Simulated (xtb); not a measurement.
**C$_{4}$H$_{4}$F$_{2}$: energy and gradient calculation**

System: C$_{4}$H$_{4}$F$_{2}$.
Method: GFN2-xTB (xtb 6.7.1).

The geometry comes from this level: GFN2-xTB.

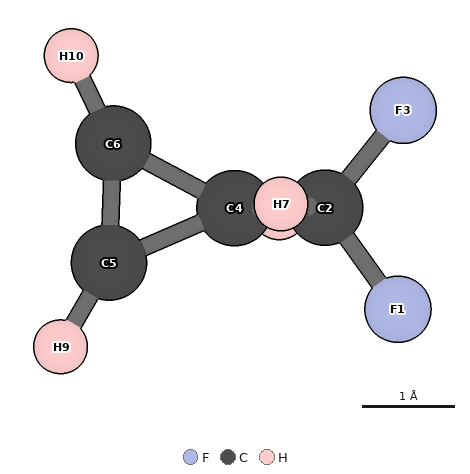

Fig. 1: The structure as given in the input (ball-and-stick view, seen at a tilt; atoms are numbered from 1 in the order of the input). Bond lengths as drawn: C–C 1.30 to 1.51 Å, C–F 1.36 Å and C–H 1.06 to 1.10 Å.

Input file (start.xyz):
```
10
start
F     -0.36918000    -2.03773000     0.86375000
C      0.45652000    -1.07065000     0.38198000
F      1.37697000    -1.72390000    -0.37716000
C     -0.30604000    -0.06001000    -0.43558000
C     -0.84345000     1.17631000     0.22642000
C      0.19731000     1.35257000    -0.52721000
H      0.98580000    -0.62477000     1.23914000
H     -0.83177000    -0.51348000    -1.27055000
H     -1.61047000     1.53647000     0.86438000
H      0.94432000     1.96519000    -0.96516000
```

Launch command:
```bash
xtb start.xyz --json --grad | tee xtb.out
```

Log:
```
* xtb version 6.7.1
   ID    Z sym.   atoms
    1    9 F      1, 3
    2    6 C      2, 4-6
    3    1 H      7-10

           -------------------------------------------------
          |                Calculation Setup                |
           -------------------------------------------------

          program call               : xtb start.xyz --json --grad
          coordinate file            : start.xyz
          omp threads                :                     1

           -------------------------------------------------
          |                 G F N 2 - x T B                 |
           -------------------------------------------------

      * Hamiltonian:
        H0-scaling (s, p, d)           1.850000    2.230000    2.230000
        zeta-weighting                 0.500000
      * Dispersion:
        s8                             2.700000
        a1                             0.520000
        a2                             5.000000
        s9                             5.000000
      * Repulsion:
        kExp                           1.500000    1.000000
        rExp                           1.000000
      * Coulomb:
        alpha                          2.000000
        third order                    shell-resolved
        anisotropic                    true
        a3                             3.000000
        a5                             4.000000
        cn-shift                       1.200000
        cn-exp                         4.000000
        max-rad                        5.000000

          ...................................................
          :                      SETUP                      :
          :.................................................:
          :  # basis functions                  28          :
          :  # atomic orbitals                  28          :
          :  # shells                           16          :
          :  # electrons                        34          :
          :  max. iterations                   250          :
          :  Hamiltonian                  GFN2-xTB          :
          :  restarted?                      false          :
          :  GBSA solvation                  false          :
          :  PC potential                    false          :
          :  electronic temp.          300.0000000     K    :
          :  accuracy                    1.0000000          :
          :  -> integral cutoff          0.2500000E+02      :
          :  -> integral neglect         0.1000000E-07      :
          :  -> SCF convergence          0.1000000E-05 Eh   :
          :  -> wf. convergence          0.1000000E-03 e    :
          :  Broyden damping             0.4000000          :
          :  net charge                          0          :
          :  unpaired electrons                  0          :
          ...................................................

 iter      E             dE          RMSdq      gap      omega  full diag
   1    -20.1312403 -0.201312E+02  0.477E+00    4.97       0.0  T
   2    -20.1682389 -0.369986E-01  0.260E+00    4.91       1.0  T
   3    -20.1693197 -0.108080E-02  0.114E+00    4.89       1.0  T
   4    -20.1702693 -0.949591E-03  0.154E-01    4.90       1.0  T
   5    -20.1703339 -0.645773E-04  0.639E-02    4.93       1.0  T
   6    -20.1703424 -0.848542E-05  0.303E-02    4.92       1.0  T
   7    -20.1703414  0.101260E-05  0.139E-02    4.92       2.3  T
   8    -20.1703430 -0.168410E-05  0.324E-03    4.92       9.8  T
   9    -20.1703431 -0.121812E-07  0.794E-04    4.92      39.8  T
  10    -20.1703431 -0.362154E-08  0.158E-04    4.92     200.4  T

   *** convergence criteria satisfied after 10 iterations ***

         #    Occupation            Energy/Eh            Energy/eV
      -------------------------------------------------------------
         1        2.0000           -0.8370323             -22.7768
       ...           ...                  ...                  ...
        11        2.0000           -0.5095382             -13.8652
        12        2.0000           -0.5052953             -13.7498
        13        2.0000           -0.4993176             -13.5871
        14        2.0000           -0.4789087             -13.0318
        15        2.0000           -0.4723048             -12.8521
        16        2.0000           -0.4485283             -12.2051
        17        2.0000           -0.4259441             -11.5905 (HOMO)
        18                         -0.2450119              -6.6671 (LUMO)
        19                         -0.0867437              -2.3604
        20                          0.0279576               0.7608
        21                          0.0845764               2.3014
        22                          0.0857336               2.3329
       ...                                ...                  ...
        28                          0.8698458              23.6697
      -------------------------------------------------------------
                  HL-Gap            0.1809322 Eh            4.9234 eV
             Fermi-level           -0.3354780 Eh           -9.1288 eV

 SCC (total)                   0 d,  0 h,  0 min,  0.006 sec
 SCC setup                      ...        0 min,  0.000 sec (  1.421%)
 Dispersion                     ...        0 min,  0.000 sec (  3.066%)
 classical contributions        ...        0 min,  0.000 sec (  0.146%)
 integral evaluation            ...        0 min,  0.001 sec ( 12.943%)
 iterations                     ...        0 min,  0.003 sec ( 50.957%)
 molecular gradient             ...        0 min,  0.002 sec ( 29.398%)
 printout                       ...        0 min,  0.000 sec (  1.817%)

         :::::::::::::::::::::::::::::::::::::::::::::::::::::
         ::                     SUMMARY                     ::
         :::::::::::::::::::::::::::::::::::::::::::::::::::::
         :: total energy             -19.969319301708 Eh    ::
         :: gradient norm              0.000889524162 Eh/a0 ::
         :: HOMO-LUMO gap              4.923416176365 eV    ::
         ::.................................................::
         :: SCC energy               -20.170340208439 Eh    ::
         :: -> isotropic ES            0.028929364865 Eh    ::
         :: -> anisotropic ES         -0.001352484477 Eh    ::
         :: -> anisotropic XC         -0.002493330503 Eh    ::
         :: -> dispersion             -0.004868472585 Eh    ::
         :: repulsion energy           0.201020906731 Eh    ::
         :: add. restraining           0.000000000000 Eh    ::
         :: total charge               0.000000000000 e     ::
         :::::::::::::::::::::::::::::::::::::::::::::::::::::

           -------------------------------------------------
          |                Property Printout                |
           -------------------------------------------------

    * Orbital Energies and Occupations

         #    Occupation            Energy/Eh            Energy/eV
      -------------------------------------------------------------
         1        2.0000           -0.8370323             -22.7768
       ...           ...                  ...                  ...
         5        2.0000           -0.6108931             -16.6232
         6        2.0000           -0.5865141             -15.9599
         7        2.0000           -0.5841643             -15.8959
         8        2.0000           -0.5738603             -15.6155
         9        2.0000           -0.5611039             -15.2684
        10        2.0000           -0.5331444             -14.5076
        11        2.0000           -0.5095382             -13.8652
        12        2.0000           -0.5052953             -13.7498
        13        2.0000           -0.4993176             -13.5871
        14        2.0000           -0.4789087             -13.0318
        15        2.0000           -0.4723048             -12.8521
        16        2.0000           -0.4485283             -12.2051
        17        2.0000           -0.4259441             -11.5905 (HOMO)
        18                         -0.2450119              -6.6671 (LUMO)
        19                         -0.0867437              -2.3604
        20                          0.0279576               0.7608
        21                          0.0845764               2.3014
        22                          0.0857336               2.3329
        23                          0.0874152               2.3787
        24                          0.1136697               3.0931
        25                          0.1782195               4.8496
        26                          0.2420245               6.5858
        27                          0.3434274               9.3451
        28                          0.8698458              23.6697
      -------------------------------------------------------------
                  HL-Gap            0.1809322 Eh            4.9234 eV
             Fermi-level           -0.3354780 Eh           -9.1288 eV

     #   Z          covCN         q      C6AA      α(0)
     1   9          0.787    -0.231    11.562     4.017
     2   6          3.467     0.298    17.819     6.340
     3   9          0.787    -0.231    11.565     4.017
     4   6          3.858    -0.039    21.230     6.553
     5   6          2.886    -0.028    28.704     8.783
     6   6          2.885    -0.028    28.698     8.783
     7   1          0.923     0.050     2.314     2.379
     8   1          0.925     0.051     2.304     2.374
     9   1          0.927     0.079     1.989     2.206
    10   1          0.927     0.079     1.988     2.205

 Mol. C6AA /au·bohr⁶  :       1024.298698
 Mol. C8AA /au·bohr⁸  :      23335.252758
 Mol. α(0) /au        :         47.655617

Wiberg/Mayer (AO) data.
largest (>0.10) Wiberg bond orders for each atom

 ---------------------------------------------------------------------------
     #   Z sym  total        # sym  WBO       # sym  WBO       # sym  WBO
 ---------------------------------------------------------------------------
     1   9      1.036 --     2      0.940
     2   6      3.845 --     4      0.980     7      0.951     1      0.940
                             3      0.940
     3   9      1.035 --     2      0.940
     4   6      3.899 --     2      0.980     8      0.963     5      0.941
                             6      0.941
     5   6      3.946 --     6      1.991     9      0.964     4      0.941
     6   6      3.946 --     5      1.991    10      0.964     4      0.941
     7   1      0.997 --     2      0.951
     8   1      0.997 --     4      0.963
     9   1      0.994 --     5      0.964
    10   1      0.994 --     6      0.964
 ---------------------------------------------------------------------------

Topologies differ in total number of bonds
Writing topology from bond orders to xtbtopo.mol

molecular dipole:
                 x           y           z       tot (Debye)
 q only:       -0.213       1.325       0.030
   full:       -0.184       1.436       0.098       3.689
molecular quadrupole (traceless):
                xx          xy          yy          xz          yz          zz
 q only:        1.091       1.028      -3.186       0.980       0.510       2.096
  q+dip:        1.812       1.577      -4.958       1.222       0.721       3.146
   full:        1.461       1.276      -4.584       1.847       0.582       3.123

           -------------------------------------------------
          | TOTAL ENERGY              -19.969319301708 Eh   |
          | GRADIENT NORM               0.000889524162 Eh/α |
          | HOMO-LUMO GAP               4.923416176365 eV   |
           -------------------------------------------------

------------------------------------------------------------------------
------------------------------------------------------------------------
 total:
 *  cpu-time:     0 d,  0 h,  0 min,  0.016 sec
 * ratio c/w:     0.998 speedup
 SCF:
 *  cpu-time:     0 d,  0 h,  0 min,  0.006 sec
 * ratio c/w:     0.996 speedup
```

Standard error:
```
normal termination of xtb
```

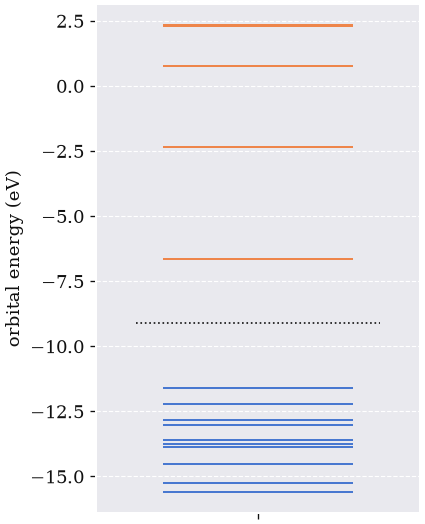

Fig. 2: Orbital energies near the frontier; the dotted line parts filled from empty levels, and levels within 0.02 eV of each other stand side by side. Highest filled −11.59 eV, lowest empty −6.67 eV, 4.92 eV apart.

Key numbers:

| quantity | value |
| --- | --- |
| outcome | converged |
| electrons treated | 34 |
| total energy | −19.969319 hartree |
| dispersion energy | −0.004868 hartree |
| basis functions | 28 |
| largest force | 0.028 eV/Å |
| HOMO | −11.59 eV |
| LUMO | −6.67 eV |
| dipole moment | 3.69 D |
| hardware | 1 thread of Arm Neoverse N1, 16 GiB of memory available, shared host |
| peak memory | 0.077 GiB |
